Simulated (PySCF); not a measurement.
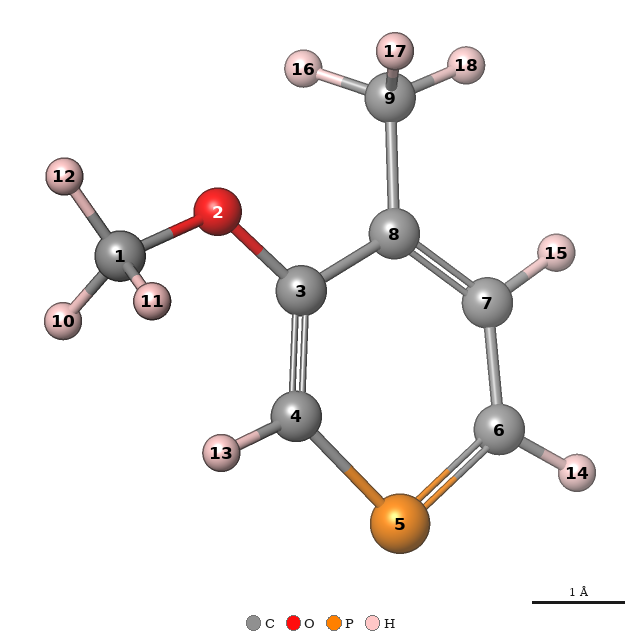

Orthographic view. Distant atoms are faded towards the background colour. The geometry was computed by an optimisation with PBE0-D3(BJ)/def2-SVP. No frequency run is at hand to confirm it as a minimum.

List the bonded neighbours of every atom.

C1: O2, H10, H11, H12
O2: C1, C3
C3: O2, C4, C8
C4: C3, P5, H13
P5: C4, C6
C6: P5, C7, H14
C7: C6, C8, H15
C8: C3, C7, C9
C9: C8, H16, H17, H18
(terminal hydrogens appear only as neighbours)

Time and hardware: the PBE0-D3(BJ)/def2-SVP geometry optimisation behind this (18 atoms in its input) took 83 s of wall time on one thread of AMD EPYC 9R45, with a peak memory of 0.82 GiB. The host was shared with other jobs.
